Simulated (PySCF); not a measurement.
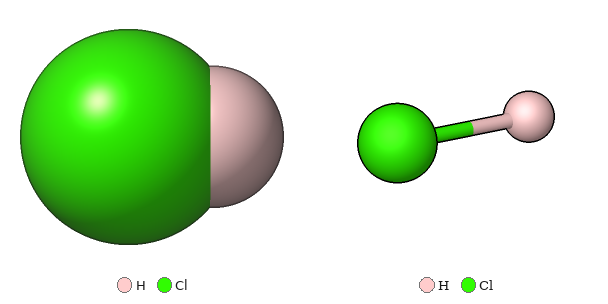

Two views of one molecule.

The geometry was computed by an optimisation with PBE0-D4/def2-TZVP. No frequency run is at hand to confirm it as a minimum.

> Count the atoms of each element.

HCl, 2 atoms: 1 hydrogen and 1 chlorine.

> Count the bonded pairs by element.

1 Cl–H. Sticks follow a distance rule.

> Which point group does it belong to?

C∞v.

The PBE0-D4/def2-TZVP relaxation behind this (2 atoms in its input) took 2.2 s of wall time on 4 threads of AMD EPYC 9R45. The host was shared, so the time is rough.
